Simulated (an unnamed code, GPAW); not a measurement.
# A Rh chain with a Si atom on top of one atom: relaxation, then transmission at several levels

Wanted: T(E) of a Rh chain with a Si atom on top of one atom at a relaxed geometry in two programs, beside the unrelaxed structure.

Calculated with GPAW 26.7.0 and the unnamed code; unnamed-code plane waves; relaxation of the junction with the lead ends held; PAW set soft_1, in the first sound run; inputs show where later runs differ.

## 1. Set-up

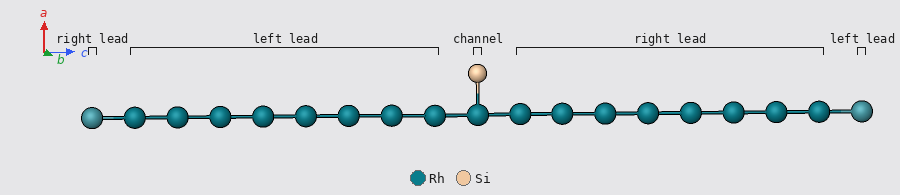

The starting structure, seen from the side, with the c axis across the page (rhodium blue, silicon light orange). Some periodic images of atoms are drawn too.

The cell holds 18 atoms: 17 Rh and 1 Si. Cell: a = 9.000 Å, b = 9.000 Å, c = 39.100 Å, α = 90.0°, β = 90.0°, γ = 90.0°. Regions: left lead, 8 atoms (8 Rh); channel, 2 atoms (1 Rh and 1 Si); right lead, 8 atoms (8 Rh). Vacuum lies along a and b. The structure is stacked along c, and the current runs across the ab planes.

## 2. Relaxation

Transmission follows bond lengths closely, so the atoms between the held lead ends are relaxed first, from a slightly shaken start that lets symmetry break.

File input.yaml:

```yaml
crystal:
  lattice:
    - [9.0, 0.0, 0.0]
    - [0.0, 9.0, 0.0]
    - [0.0, 0.0, 39.1]
  atoms:
    - { symbol: Rh, position: [0.5, 0.5, 0.0294117647] }
    - { symbol: Rh, position: [0.5, 0.5, 0.0882352941] }
    - { symbol: Rh, position: [0.5, 0.5, 0.1470588235] }
    - { symbol: Rh, position: [0.5, 0.5, 0.2058823529] }
    - { symbol: Rh, position: [0.5, 0.5, 0.2647058824] }
    - { symbol: Rh, position: [0.5, 0.5, 0.3235294118] }
    - { symbol: Rh, position: [0.4985588666, 0.4962330108, 0.3828699568] }
    - { symbol: Rh, position: [0.4963072847, 0.5067130519, 0.441885508] }
    - { symbol: Rh, position: [0.4988024569, 0.5019017191, 0.5012365134] }
    - { symbol: Si, position: [0.7445354537, 0.4969224511, 0.5008171921] }
    - { symbol: Rh, position: [0.5017258021, 0.4990681632, 0.5596615331] }
    - { symbol: Rh, position: [0.5016892477, 0.5035874695, 0.6172435557] }
    - { symbol: Rh, position: [0.5, 0.5, 0.6764705882] }
    - { symbol: Rh, position: [0.5, 0.5, 0.7352941176] }
    - { symbol: Rh, position: [0.5, 0.5, 0.7941176471] }
    - { symbol: Rh, position: [0.5, 0.5, 0.8529411765] }
    - { symbol: Rh, position: [0.5, 0.5, 0.9117647059] }
    - { symbol: Rh, position: [0.5, 0.5, 0.9705882353] }
kpoints:
  mp_grid: { grid: [1, 1, 2] }
hamiltonian:
  xc: pbe
  pseudopotentials: { kind: paw, paw: { folder: soft_1 } }
scf:
  occupations: { method: fermi_dirac, width: 0.1 }
relax:
  f_tol: 0.03
  max_steps: 80
  constraints: [{ sites: [0, 1, 2, 3, 4, 5, 12, 13, 14, 15, 16, 17] }]
```

The run is started by

```
dft run input.yaml --threads 4 --pin off --max-ram 8192MiB --backend cpu --events-out ev --progress --plain --runs-dir out
```

Numbers of over 12 decimals in the logs are rounded to 6 here.

The log of the run:

```text
Engine: dft, x86_64-unknown-linux-gnu
Pseudopotentials: kind: paw
Pseudopotential: Rh, paw, valence charge 17, recommended cutoff 420 eV (normal), soft_1/Rh.paw
Pseudopotential: Si, paw, valence charge 4, recommended cutoff 420 eV (normal), soft_1/Si.paw
Functional definition: PBE
  parameter kappa = 0.804
  parameter beta = 0.066725
  exchange = pbe_x(kappa = kappa, mu = beta*pi^2/3)
  correlation = pbe_c(beta = beta)
Crystal: 18 atoms, lattice volume = 3167.100 Å³
Basis set: ecut = 420 eV, 61855 PW (Γ), exchange–correlation on 128×128×540 points (8 copies of the dense FFT grid, shifted against one another)
Bands: 176, of which v1, the nominal top of the filled ones, is band 147 counted from 1 (146 counted from 0)
Symmetry: 1 space group operations
Space group: P1 (ITA 1), of the structure as read, at distance tolerance 1.5e-4 Å
k-points: 2
Non-local potential: Rh, projectors of the file, l = 0: 3, l = 1: 2, l = 2: 2, l = 3: 1
Non-local potential: Si, projectors of the file, l = 0: 2, l = 1: 2, l = 2: 1
PAW form: soft (Blöchl's): semilocal exchange-correlation on the pseudo side does not see the compensation charge
PAW one-centre angular grid: Rh, 590 points (default); XC on 64 Gauss nodes
PAW one-centre angular grid: Si, 110 points (default); XC on 64 Gauss nodes
Initial density: superposition of atomic densities (neutral atoms: chi_scale 0, normalization atom)
Initial wavefunctions: pseudopotential atomic-orbital guess
Functional: x = pbe(κ = 0.804, μ = 0.219515), c = pbe(β = 0.066725)
iter 1 solved again at ethr=2.56e-3 eV; its pass at ethr=3.10e-3 eV (dr2=7.50e0 eV) is discarded
SCF iter   1: F=—  HF=-109433.496786 eV  |F-HF|=—  |Δ(HF+E_count)|=         —  Δρ=2.48e-2  dr2=7.48e0  ethr=2.56e-3  ⟨swp⟩=1.5  Hψ=1766  notcnv=0
preconditioner: auto → LDOS  [metal: Δε(μ)=0.042 eV  Ē_g=3.320 eV  σ=0.100 eV  W_gap=0.11  n_scr=330 (ndim 8)  ℏωp=8.3 eV  f_vac=0.739  D(μ)=26.21/eV (n_scr^D=102)  β→1.0]
SCF iter   2: F=—  HF=-109432.245525 eV  |F-HF|=—  |Δ(HF+E_count)|=    1.25e0  Δρ=1.81e-2  dr2=6.77e0  ethr=2.55e-3  ⟨swp⟩=3.0  Hψ=870  notcnv=0
SCF iter   3: F=—  HF=-109430.694260 eV  |F-HF|=—  |Δ(HF+E_count)|=    1.55e0  Δρ=2.95e-3  dr2=2.27e-1  ethr=2.31e-3  ⟨swp⟩=3.0  Hψ=704  notcnv=0  defer=4
SCF iter   4: F=—  HF=-109430.663919 eV  |F-HF|=—  |Δ(HF+E_count)|=   3.03e-2  Δρ=8.12e-4  dr2=4.00e-2  ethr=7.76e-5  ⟨swp⟩=2.0  Hψ=685  notcnv=0  defer=4
SCF iter   5: F=—  HF=-109430.664280 eV  |F-HF|=—  |Δ(HF+E_count)|=   3.62e-4  Δρ=3.49e-4  dr2=5.52e-3  ethr=1.37e-5  ⟨swp⟩=3.0  Hψ=638  notcnv=0  defer=4
SCF iter   6: F=—  HF=-109430.665335 eV  |F-HF|=—  |Δ(HF+E_count)|=   1.06e-3  Δρ=1.07e-4  dr2=6.25e-4  ethr=1.88e-6  ⟨swp⟩=2.0  Hψ=504  notcnv=0  defer=4
SCF iter   7: F=—  HF=-109430.665346 eV  |F-HF|=—  |Δ(HF+E_count)|=   1.06e-5  Δρ=5.89e-5  dr2=2.62e-4  ethr=2.13e-7  ⟨swp⟩=3.0  Hψ=588  notcnv=0  defer=4
SCF iter   8: F=—  HF=-109430.665354 eV  |F-HF|=—  |Δ(HF+E_count)|=   8.11e-6  Δρ=3.01e-5  dr2=5.04e-5  ethr=8.93e-8  ⟨swp⟩=1.0  Hψ=348  notcnv=0  defer=4
SCF iter   9: F=-109430.665346 eV  HF=-109430.665351 eV  |F-HF|=5.39e-6  |Δ(HF+E_count)|=   2.65e-6  Δρ=1.07e-5  dr2=6.91e-6  ethr=7.68e-9  ⟨swp⟩=4.0  Hψ=1029  notcnv=0
SCF 1 converged in 9 iterations: F = -109430.665346 eV  dr2 = 6.91e-6
  greatest PAW one-centre occupation: 1.000 electrons in one spin orbital (limit 2), on the Rh atom at site 8 (counted from 0), in its partial waves of l = 0
relax step   1: F+E_penalty+E_count = -109430.66534605 eV  Δ(F+E_penalty+E_count) = +0.000e0 eV  max|allowed force component| = 1.189e0 eV/Å  Δτ_max = 0.0000 Å  (9 SCF iters, dr2 threshold 2.25e-5 eV, accepted)
Initial density: handed on by an earlier stage of this run
Initial wavefunctions: those handed on with the density
iter 1 solved again at ethr=3.76e-4 eV; its pass at ethr=3.10e-3 eV (dr2=1.10e0 eV) is discarded
SCF iter   1: F=—  HF=-109431.164030 eV  |F-HF|=—  |Δ(HF+E_count)|=         —  Δρ=4.80e-3  dr2=1.13e0  ethr=3.76e-4  ⟨swp⟩=1.0  Hψ=1168  notcnv=0  defer=4
preconditioner: auto → LDOS  [metal: Δε(μ)=0.025 eV  Ē_g=3.282 eV  σ=0.100 eV  W_gap=0.06  n_scr=330 (ndim 8)  ℏωp=8.3 eV  f_vac=0.759  D(μ)=48.11/eV (n_scr^D=264)  β→1.0]
SCF iter   2: F=—  HF=-109431.090577 eV  |F-HF|=—  |Δ(HF+E_count)|=   7.35e-2  Δρ=2.54e-3  dr2=2.03e-1  ethr=3.76e-4  ⟨swp⟩=2.5  Hψ=631  notcnv=0  defer=4
SCF iter   3: F=—  HF=-109431.066953 eV  |F-HF|=—  |Δ(HF+E_count)|=   2.36e-2  Δρ=1.14e-3  dr2=5.56e-2  ethr=6.91e-5  ⟨swp⟩=2.0  Hψ=691  notcnv=0  defer=4
SCF iter   4: F=—  HF=-109431.062796 eV  |F-HF|=—  |Δ(HF+E_count)|=   4.16e-3  Δρ=2.81e-4  dr2=3.69e-3  ethr=1.90e-5  ⟨swp⟩=1.0  Hψ=348  notcnv=0  defer=4
SCF iter   5: F=—  HF=-109431.062434 eV  |F-HF|=—  |Δ(HF+E_count)|=   3.63e-4  Δρ=8.71e-5  dr2=4.91e-4  ethr=1.26e-6  ⟨swp⟩=2.0  Hψ=582  notcnv=0  defer=4
SCF iter   6: F=-109431.062433 eV  HF=-109431.062480 eV  |F-HF|=4.70e-5  |Δ(HF+E_count)|=   4.66e-5  Δρ=2.45e-5  dr2=5.58e-5  ethr=3.02e-8  ⟨swp⟩=3.0  Hψ=1171  notcnv=0
SCF 2 converged in 6 iterations: F = -109431.062433 eV  dr2 = 5.58e-5
relax step   2: F+E_penalty+E_count = -109431.06243328 eV  Δ(F+E_penalty+E_count) = -3.971e-1 eV  max|allowed force component| = 7.447e-1 eV/Å  Δτ_max = 0.1946 Å  (6 SCF iters, dr2 threshold 8.84e-5 eV, accepted)
iter 1 solved again at ethr=5.82e-4 eV; its pass at ethr=3.10e-3 eV (dr2=1.71e0 eV) is discarded
SCF iter   1: F=—  HF=-109431.611726 eV  |F-HF|=—  |Δ(HF+E_count)|=         —  Δρ=5.69e-3  dr2=1.76e0  ethr=5.82e-4  ⟨swp⟩=1.0  Hψ=1241  notcnv=0
preconditioner: auto → LDOS  [metal: Δε(μ)=0.079 eV  Ē_g=3.292 eV  σ=0.100 eV  W_gap=0.19  n_scr=330 (ndim 8)  ℏωp=8.3 eV  f_vac=0.760  D(μ)=48.03/eV (n_scr^D=264)  β→1.0]
SCF iter   2: F=—  HF=-109431.491824 eV  |F-HF|=—  |Δ(HF+E_count)|=   1.20e-1  Δρ=2.52e-3  dr2=2.23e-1  ethr=5.82e-4  ⟨swp⟩=3.0  Hψ=583  notcnv=0
SCF iter   3: F=—  HF=-109431.467526 eV  |F-HF|=—  |Δ(HF+E_count)|=   2.43e-2  Δρ=1.20e-3  dr2=6.83e-2  ethr=7.60e-5  ⟨swp⟩=2.0  Hψ=638  notcnv=0
SCF iter   4: F=—  HF=-109431.461194 eV  |F-HF|=—  |Δ(HF+E_count)|=   6.33e-3  Δρ=3.58e-4  dr2=6.97e-3  ethr=2.33e-5  ⟨swp⟩=1.0  Hψ=406  notcnv=0
SCF iter   5: F=—  HF=-109431.461745 eV  |F-HF|=—  |Δ(HF+E_count)|=   5.52e-4  Δρ=1.33e-4  dr2=1.00e-3  ethr=2.38e-6  ⟨swp⟩=2.0  Hψ=549  notcnv=0
SCF iter   6: F=—  HF=-109431.461771 eV  |F-HF|=—  |Δ(HF+E_count)|=   2.60e-5  Δρ=4.26e-5  dr2=1.43e-4  ethr=3.42e-7  ⟨swp⟩=1.5  Hψ=348  notcnv=0
SCF iter   7: F=-109431.461760 eV  HF=-109431.461772 eV  |F-HF|=1.19e-5  |Δ(HF+E_count)|=   7.79e-7  Δρ=1.68e-5  dr2=1.50e-5  ethr=1.18e-8  ⟨swp⟩=2.5  Hψ=1157  notcnv=0
SCF 3 converged in 7 iterations: F = -109431.461760 eV  dr2 = 1.50e-5
relax step   3: F+E_penalty+E_count = -109431.46176001 eV  Δ(F+E_penalty+E_count) = -3.993e-1 eV  max|allowed force component| = 9.378e-1 eV/Å  Δτ_max = 0.1977 Å  (7 SCF iters, dr2 threshold 3.47e-5 eV, accepted)
[... from here on, the SCF cycles and remarks between the steps are left out ...]
relax step   4: F+E_penalty+E_count = -109431.76375648 eV  Δ(F+E_penalty+E_count) = -3.020e-1 eV  max|allowed force component| = 6.575e-1 eV/Å  Δτ_max = 0.1948 Å  (7 SCF iters, dr2 threshold 1.00e-4 eV, accepted)
relax step   5: F+E_penalty+E_count = -109431.94693762 eV  Δ(F+E_penalty+E_count) = -1.832e-1 eV  max|allowed force component| = 3.157e-1 eV/Å  Δτ_max = 0.1948 Å  (8 SCF iters, dr2 threshold 1.00e-4 eV, accepted)
relax step   6: F+E_penalty+E_count = -109432.01875513 eV  Δ(F+E_penalty+E_count) = -7.182e-2 eV  max|allowed force component| = 3.591e-1 eV/Å  Δτ_max = 0.2000 Å  (8 SCF iters, dr2 threshold 2.30e-5 eV, accepted)
relax step   7: F+E_penalty+E_count = -109432.05959302 eV  Δ(F+E_penalty+E_count) = -4.084e-2 eV  max|allowed force component| = 3.139e-1 eV/Å  Δτ_max = 0.1965 Å  (8 SCF iters, dr2 threshold 2.97e-5 eV, accepted)
relax step   8: F+E_penalty+E_count = -109432.07645998 eV  Δ(F+E_penalty+E_count) = -1.687e-2 eV  max|allowed force component| = 2.804e-1 eV/Å  Δτ_max = 0.2000 Å  (7 SCF iters, dr2 threshold 7.53e-5 eV, accepted)
relax step   9: F+E_penalty+E_count = -109432.08918778 eV  Δ(F+E_penalty+E_count) = -1.273e-2 eV  max|allowed force component| = 4.892e-2 eV/Å  Δτ_max = 0.1510 Å  (7 SCF iters, dr2 threshold 6.01e-5 eV, accepted)
relax step  10: F+E_penalty+E_count = -109432.08923288 eV  Δ(F+E_penalty+E_count) = -4.510e-5 eV  max|allowed force component| = 4.819e-2 eV/Å  Δτ_max = 0.0000 Å  (6 SCF iters, accepted)
relax step  11: F+E_penalty+E_count = -109432.08238277 eV  Δ(F+E_penalty+E_count) = +6.850e-3 eV  max|allowed force component| = 2.351e-1 eV/Å  Δτ_max = 0.0975 Å  (10 SCF iters, rejected (line search))
relax step  12: F+E_penalty+E_count = -109432.09074053 eV  Δ(F+E_penalty+E_count) = -1.508e-3 eV  max|allowed force component| = 6.943e-3 eV/Å  Δτ_max = 0.0487 Å  (9 SCF iters, accepted)
SCF iter   1: F=—  HF=-109432.097538 eV  |F-HF|=—  |Δ(HF+E_count)|=         —  Δρ=1.49e-3  dr2=2.47e-1  ethr=7.20e-4  ⟨swp⟩=3.0  Hψ=646  notcnv=0  defer=4
preconditioner: auto → LDOS  [metal: Δε(μ)=0.044 eV  Ē_g=3.226 eV  σ=0.100 eV  W_gap=0.11  n_scr=330 (ndim 8)  ℏωp=8.3 eV  f_vac=0.761  D(μ)=51.52/eV (n_scr^D=288)  β→1.0]
SCF iter   2: F=—  HF=-109432.090874 eV  |F-HF|=—  |Δ(HF+E_count)|=   6.66e-3  Δρ=5.39e-4  dr2=1.02e-2  ethr=8.42e-5  ⟨swp⟩=2.0  Hψ=408  notcnv=0  defer=4
SCF iter   3: F=—  HF=-109432.090878 eV  |F-HF|=—  |Δ(HF+E_count)|=   4.60e-6  Δρ=5.04e-4  dr2=1.40e-2  ethr=3.47e-6  ⟨swp⟩=2.0  Hψ=629  notcnv=0  defer=4
SCF iter   4: F=—  HF=-109432.089840 eV  |F-HF|=—  |Δ(HF+E_count)|=   1.04e-3  Δρ=1.17e-4  dr2=7.69e-4  ethr=3.47e-6  ⟨swp⟩=2.5  Hψ=492  notcnv=0  defer=4
SCF iter   5: F=—  HF=-109432.089842 eV  |F-HF|=—  |Δ(HF+E_count)|=   1.63e-6  Δρ=5.62e-5  dr2=1.85e-4  ethr=2.62e-7  ⟨swp⟩=2.0  Hψ=562  notcnv=0  defer=4
SCF iter   6: F=—  HF=-109432.089837 eV  |F-HF|=—  |Δ(HF+E_count)|=   4.68e-6  Δρ=2.04e-5  dr2=2.75e-5  ethr=6.32e-8  ⟨swp⟩=2.0  Hψ=508  notcnv=0  defer=4
SCF iter   7: F=—  HF=-109432.090996 eV  |F-HF|=—  |Δ(HF+E_count)|=   1.16e-3  Δρ=7.51e-6  dr2=3.37e-6  ethr=9.40e-9  ⟨swp⟩=2.0  Hψ=513  notcnv=0  defer=4
SCF iter   8: F=—  HF=-109432.090997 eV  |F-HF|=—  |Δ(HF+E_count)|=   1.28e-6  Δρ=2.87e-6  dr2=4.79e-7  ethr=1.15e-9  ⟨swp⟩=2.0  Hψ=466  notcnv=0  defer=4
SCF iter   9: F=-109432.090997 eV  HF=-109432.090997 eV  |F-HF|=3.96e-8  |Δ(HF+E_count)|=   6.75e-8  Δρ=1.04e-6  dr2=7.04e-8  ethr=3.41e-11  ⟨swp⟩=4.0  Hψ=1109  notcnv=0
SCF 13 converged in 9 iterations: F = -109432.090997 eV  dr2 = 7.04e-8
relax step  13: F+E_penalty+E_count = -109432.09099681 eV  Δ(F+E_penalty+E_count) = -2.563e-4 eV  max|allowed force component| = 6.692e-3 eV/Å  Δτ_max = 0.0359 Å  (9 SCF iters, accepted)
SCF converged after 9 iterations
Free energy (F): -109432.090997 eV
Harris-Foulkes:  -109432.090997 eV  (|F-HF|=3.96e-8)
Internal energy: -109430.399680 eV  (E = F + TS)
E sigma→0 (E₀):  -109431.245338 eV
Entropy (-TS):   -1.691317 eV (-93.962 meV/atom)
Fermi energy:    -3.113542 eV
--- Per-component energies (eV) ---
  E_band       = -8465.526800
  E_kinetic    = 9141.942175
  E_local      = -99229.786337  (includes V_loc(G=0)·N_el)
  E_nonlocal   = 5183.255172
  E_hartree    = 42824.049040
  E_xc         = -3415.923998
  E_vxc        = -4252.263490  (∫ρ·V_xc dr)
  E_paw        = -61799.936392  (= ΣΔE_a)
  E_vpaw       = -4956.779006  (= ΣTr[D̂ρ^β])
  E_aug_tail   = 0.001500  (compensation charges beyond the density's cutoff)
  E_ewald      = -2134.000840
  E_smearing   = -1.691317  (= −TS)
  E_closure    = -0.000000  (closes the sum)
  Σ components = -109432.090997   (vs F -109432.090997, Δ=0.00e0)
--- Forces (eV/Å), atoms counted from 1 ---
  atom   1  Rh    -0.00203083     0.00129984     0.02005762
  atom   2  Rh     0.00041989    -0.00135076     0.01963279
  atom   3  Rh    -0.00492587     0.00266680    -0.08384404
  atom   4  Rh    -0.00029468     0.00801614     0.03827114
  atom   5  Rh     0.03388030    -0.04490102     0.17343352
  atom   6  Rh    -0.02691082     0.03637466     0.36443390
  atom   7  Rh    -0.00079077    -0.00062860    -0.00430597
  atom   8  Rh     0.00067077     0.00024745    -0.00047880
  atom   9  Rh    -0.00555638     0.00045855    -0.00253749
  atom  10  Si     0.00188652    -0.00082699     0.00407613
  atom  11  Rh     0.00669161     0.00132073     0.00147827
  atom  12  Rh    -0.00336079    -0.00123088    -0.00160179
  atom  13  Rh    -0.04044631     0.00969320    -0.36644437
  atom  14  Rh     0.04956967    -0.01614127    -0.16102794
  atom  15  Rh    -0.00556554     0.00393057    -0.05685096
  atom  16  Rh    -0.00096616     0.00014560     0.10019749
  atom  17  Rh    -0.00395242     0.00044822    -0.01926900
  atom  18  Rh     0.00178894     0.00046688    -0.02523005
  max |Σ_I F_I| component: 1.07e-4 eV/Å
--- Relaxed structure (13 steps of the walk, 12 accepted, 0 SCFs on fresh bases) ---
  F+E_penalty+E_count = -109432.09099681 eV   max|allowed force component| = 6.692e-3 eV/Å
  atoms:
    - { symbol: Rh, position: [0.5, 0.5, 0.029412] }
    - { symbol: Rh, position: [0.5, 0.5, 0.088235] }
    - { symbol: Rh, position: [0.5, 0.5, 0.147059] }
    - { symbol: Rh, position: [0.5, 0.5, 0.2058823529] }
    - { symbol: Rh, position: [0.5, 0.5, 0.2647058824] }
    - { symbol: Rh, position: [0.5, 0.5, 0.323529] }
    - { symbol: Rh, position: [0.513871, 0.482297, 0.382899] }
    - { symbol: Rh, position: [0.484217, 0.511245, 0.444128] }
    - { symbol: Rh, position: [0.333430, 0.500571, 0.499608] }
    - { symbol: Si, position: [0.577196, 0.497781, 0.500041] }
    - { symbol: Rh, position: [0.481423, 0.501581, 0.555655] }
    - { symbol: Rh, position: [0.518506, 0.494002, 0.617014] }
    - { symbol: Rh, position: [0.5, 0.5, 0.676471] }
    - { symbol: Rh, position: [0.5, 0.5, 0.735294] }
    - { symbol: Rh, position: [0.5, 0.5, 0.794118] }
    - { symbol: Rh, position: [0.5, 0.5, 0.852941] }
    - { symbol: Rh, position: [0.5, 0.5, 0.911765] }
    - { symbol: Rh, position: [0.5, 0.5, 0.970588] }
```

Elapsed: 1.7 min, on 4 threads of Intel Xeon 6975P-C (Granite Rapids), shared host; peak memory 4.8 GiB; 6.6 min of CPU time.

Relaxation path:

```csv
step,energy less that of the first step (eV),largest force component (eV/Å)
1,0.0000,1.1894
2,-0.3971,0.7447
3,-0.7964,0.9378
4,-1.0984,0.6575
5,-1.2816,0.3157
6,-1.3534,0.3591
7,-1.3942,0.3139
8,-1.4111,0.2804
9,-1.4238,0.0489
10,-1.4239,0.0482
11,-1.4170,0.2351
12,-1.4254,0.0069
13,-1.4257,0.0067
```

Relaxation step 11 was tried and not accepted.

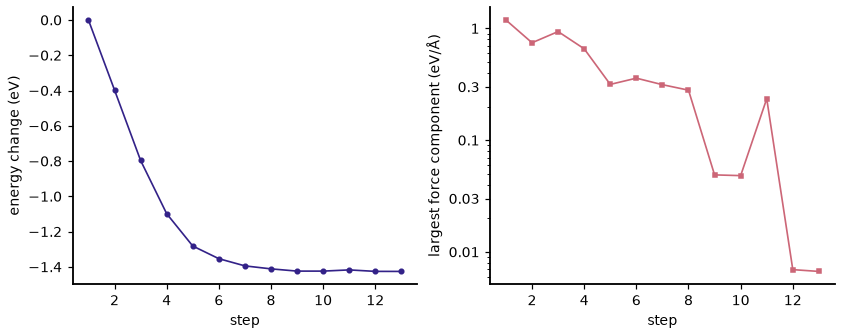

Energy and largest force along the relaxation.

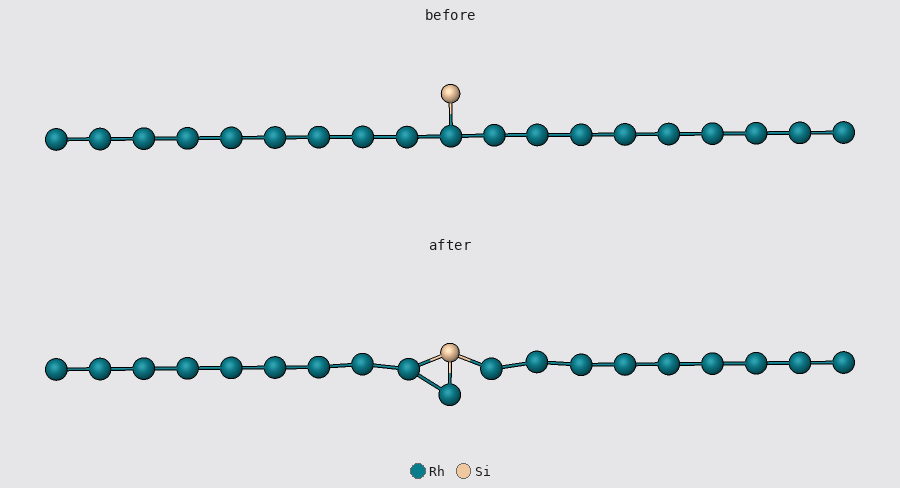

The structure before and after the relaxation, drawn at the same scale.

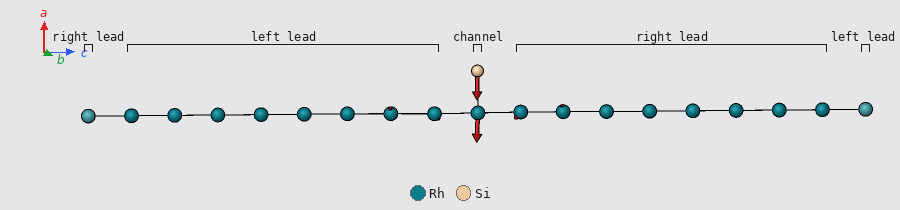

Displacements in the relaxation, scaled; the longest in the cell stands for 1.51 Å. Some periodic images of atoms are drawn too.

The atoms that moved most (Å):

```csv
atom,dx,dy,dz,length
Si10,-1.506,0.008,-0.030,1.506
Rh9,-1.488,-0.012,-0.064,1.490
Rh11,-0.183,0.023,-0.157,0.242
Rh7,0.138,-0.125,0.001,0.186
Rh12,0.151,-0.086,-0.009,0.174
Rh8,-0.109,0.041,0.088,0.146
```

Final coordinates:

```cif
data_structure
_symmetry_space_group_name_H-M 'P 1'
_symmetry_Int_Tables_number 1
_cell_length_a 9.0000
_cell_length_b 9.0000
_cell_length_c 39.1000
_cell_angle_alpha 90.000
_cell_angle_beta 90.000
_cell_angle_gamma 90.000
_cell_volume 3167.10
loop_
_atom_site_label
_atom_site_type_symbol
_atom_site_fract_x
_atom_site_fract_y
_atom_site_fract_z
_atom_site_occupancy
Rh1 Rh 0.50000 0.50000 0.02941 1
Rh2 Rh 0.50000 0.50000 0.08824 1
Rh3 Rh 0.50000 0.50000 0.14706 1
Rh4 Rh 0.50000 0.50000 0.20588 1
Rh5 Rh 0.50000 0.50000 0.26471 1
Rh6 Rh 0.50000 0.50000 0.32353 1
Rh7 Rh 0.51387 0.48230 0.38290 1
Rh8 Rh 0.48422 0.51124 0.44413 1
Rh9 Rh 0.33343 0.50057 0.49961 1
Si10 Si 0.57720 0.49778 0.50004 1
Rh11 Rh 0.48142 0.50158 0.55566 1
Rh12 Rh 0.51851 0.49400 0.61701 1
Rh13 Rh 0.50000 0.50000 0.67647 1
Rh14 Rh 0.50000 0.50000 0.73529 1
Rh15 Rh 0.50000 0.50000 0.79412 1
Rh16 Rh 0.50000 0.50000 0.85294 1
Rh17 Rh 0.50000 0.50000 0.91176 1
Rh18 Rh 0.50000 0.50000 0.97059 1
```

This step gave:

```yaml
free_energy: -109432.0910 eV
smearing_term_ts: 1.691 eV
symmetry_operations: 1
```

The relaxation lowered the energy of the cell by 1.43 eV.

(Continued in part 2 of 4.)

[Logs are printed without paths, hosts, clocks, repeated set-up lines and the standing remarks that a program may print on its own settings, such as how far it seeks lower states.]

[Hosts, paths, dates, database ids (printed as entryN), source tags and the programs' standing remarks are cut or masked in the printed files.]
